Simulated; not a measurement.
# Pt2HS4: single-point calculation

- system: Pt2HS4 (slab, 14 atoms in the cell)
- method: DFT, PBE, dispersion d3bj, plane waves, PAW, PAW set soft_1

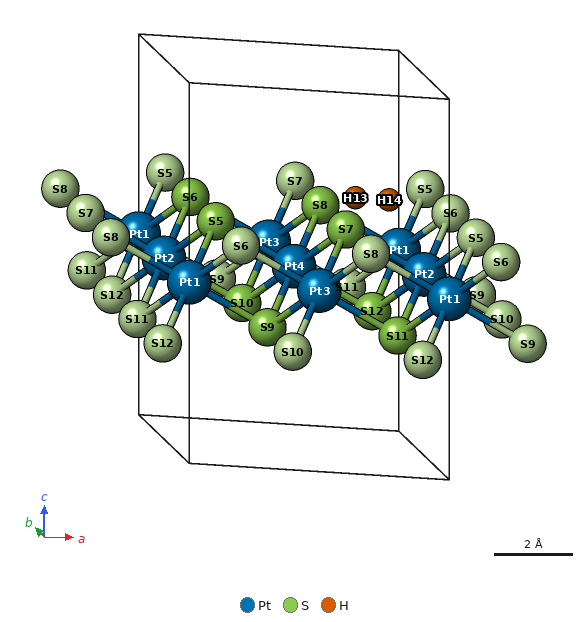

*The structure (ball-and-stick view of the cell of the calculation, with the vacuum cut short, seen slightly off an axis; neighbours outside the cell are drawn fainter; atoms are numbered from 1 in the order of the input). An atom can appear more than once, as a periodic image.*

### Input file
```yaml
crystal:
  lattice:
    - [7.0826088352, 0.0, 0.0]
    - [-3.5413044176, 6.1337191764, 0.0]
    - [0.0, 0.0, 20.4838788096]
  atoms:
    - { symbol: Pt, position: [0.0, 0.0, 0.2559056053] }
    - { symbol: Pt, position: [0.0, 0.5, 0.2559056053] }
    - { symbol: Pt, position: [0.5, 0.0, 0.2559056053] }
    - { symbol: Pt, position: [0.5, 0.5, 0.2559056053] }
    - { symbol: S, position: [0.1666666667, 0.3333333333, 0.3165356947] }
    - { symbol: S, position: [0.1666666667, 0.8333333333, 0.3165356947] }
    - { symbol: S, position: [0.6666666667, 0.3333333333, 0.3165356947] }
    - { symbol: S, position: [0.6666666667, 0.8333333333, 0.3165356947] }
    - { symbol: S, position: [0.3333333333, 0.1666666667, 0.1952755158] }
    - { symbol: S, position: [0.3333333333, 0.6666666667, 0.1952755158] }
    - { symbol: S, position: [0.8333333333, 0.1666666667, 0.1952755158] }
    - { symbol: S, position: [0.8333333333, 0.6666666667, 0.1952755158] }
    - { symbol: H, position: [0.7684561093, 0.6666666667, 0.3385041902] }
    - { symbol: H, position: [0.8982105573, 0.6666666667, 0.3385041902] }
basis:
  ecutwfc: 420
kpoints:
  mp_grid: { grid: [6, 6, 1] }
hamiltonian:
  xc: pbe
  pseudopotentials: { kind: paw, paw: { folder: soft_1 } }
  dispersion: d3bj
scf:
  occupations: { method: fermi_dirac, width: 0.3 }
  n_extra_bands: 0
  max_iter: 50
output:
  forces: true
  eigenvalues: true
efield:
  axis: 3
  dipole_correction: true
  ramp_width: 0.04
```

Command:
```bash
dft run input.yaml --threads 2 --pin off --max-ram 6144MiB --backend cpu --events-out ev --progress --plain --runs-dir out
```

### What the program printed
```
Error: inconsistent input (scf.n_extra_bands, scf.occupations.method): n_bands = 61 leaves no empty band above the 61 bands per channel that the deck's 122 electrons occupy, and the occupations search for the Fermi level (a smearing at a finite width, or tetrahedra): a level found among occupied bands alone can fill a metal as an insulator; raise scf.n_extra_bands until at least 62 bands are solved (omitted, it auto-derives to 91) (see scf.n_extra_bands in the input reference)
```

### What the run reported

| quantity | value |
| --- | --- |
| outcome | refused by the program |
| hardware | 2 threads of Intel Xeon (Sapphire Rapids), 192 GiB of memory available, shared host |

### What went wrong

The input was spoiled on purpose: too few bands (`scf.n_extra_bands` and `scf.occupations`). Smearing needs empty bands above the Fermi level. The program refused the input: “inconsistent input (scf.n_extra_bands, scf.occupations.method): n_bands = 61 leaves no empty band above the 61 bands per channel that the deck's 122 electrons occupy, and the occupations search for the Fermi level (a smearing at a finite width, or tetrahedra): a level found among occupied bands alone can fill a metal as an insulator …”

The run behind this (14 atoms in its input) lasted 0.05 s of wall time on 2 threads of Intel Xeon Platinum 8488C (Sapphire Rapids). The machine was shared with other jobs. The program was a development build.
